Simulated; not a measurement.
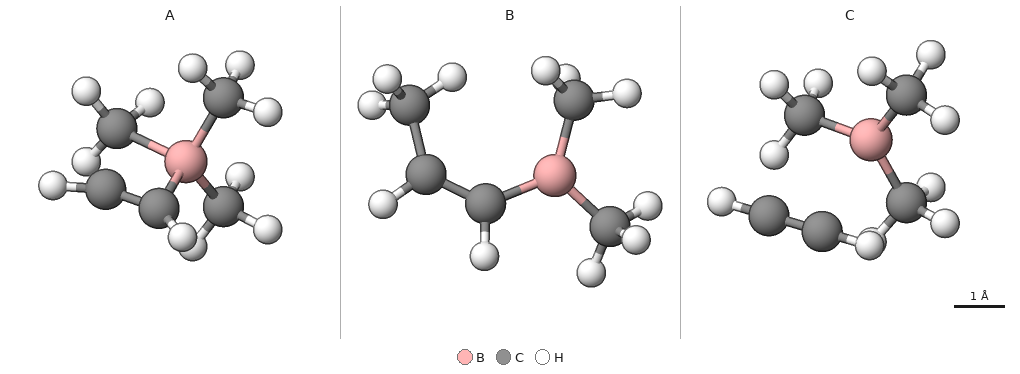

Three geometries of C₅H₁₁B: a saddle point and the two relaxed ends that it joins, in shuffled order. A ball-and-stick model, seen from a free direction. Sticks join atoms that are closer than about 1.2 times the sum of their covalent radii (a little more with hydrogen).

Stationary points at PBE0-D4/def2-TZVP, single-point energies with CCSD(T)/CBS, CAM-B3LYP-D4, B97M-V (def2-TZVPP where no basis is named). The energies are electronic, without zero-point or thermal terms, and both ends are the relaxed geometries reached downhill from the saddle, with any fragments still in contact. CCSD(T)/CBS stands for a frozen-core estimate: MP2 correlation extrapolated from def2-TZVPP and def2-QZVPP, CCSD(T) minus MP2 from the smaller set.

**Which frame is the transition state, what reaction does it lead through, and what barrier is to be expected?**

Frame A is the saddle point. Counted by bonded pieces, C holds C₂H₂ + C₃H₉B and B holds C₅H₁₁B. From C over the saddle to B, bonds form: B–C (3.22 → 1.65 → 1.55 Å), C–C (3.43 → 2.04 → 1.49 Å). A bond breaks: B–C (1.57 → 1.78 → 3.26 Å). The saddle has one imaginary mode, 451i cm⁻¹. The end C keeps a soft imaginary mode of 61i cm⁻¹, so it isn't quite a minimum. With CCSD(T)/CBS the barrier is 25.1 kcal/mol from C and 62.1 kcal/mol from B, and B lies 37.0 kcal/mol below C.

```tsv
level	barrier from C (kcal/mol)	barrier from B (kcal/mol)	B less C (kcal/mol)
CCSD(T)/CBS	25.1	62.1	−37.0
CAM-B3LYP-D4	26.7	66.4	−39.7
B97M-V	23.0	63.9	−40.9
```

Against CCSD(T)/CBS, CAM-B3LYP-D4 comes closest on the barrier from C (+1.6 kcal/mol) and B97M-V misses most (−2.1 kcal/mol).

Limits of the set-up: the start holds two separate molecules, 3.1 Å apart at their closest, whose relative position is a soft coordinate.

Wall-clock times with 17 atoms in the input, where recorded: CAM-B3LYP-D4/def2-TZVPP (3 runs), 1.8 to 3.3 s each; B97M-V/def2-TZVPP (3 runs), 2.5 to 2.8 s each; PBE0-D4/def2-TZVP vibrational analysis (3 runs), 78 s to 1.7 min each. They ran on one NVIDIA H100 GPU, with 4 threads of AMD EPYC 7R13. Launch command: `dft run in.yaml --threads 4 --pin off --events-out ev --progress --plain --max-ram 46080MiB --backend cuda --devices 0, --max-vram 37GiB`. The times give a sense of scale, and aren't a controlled comparison. The hosts and some GPUs were shared, and the program was a development build.
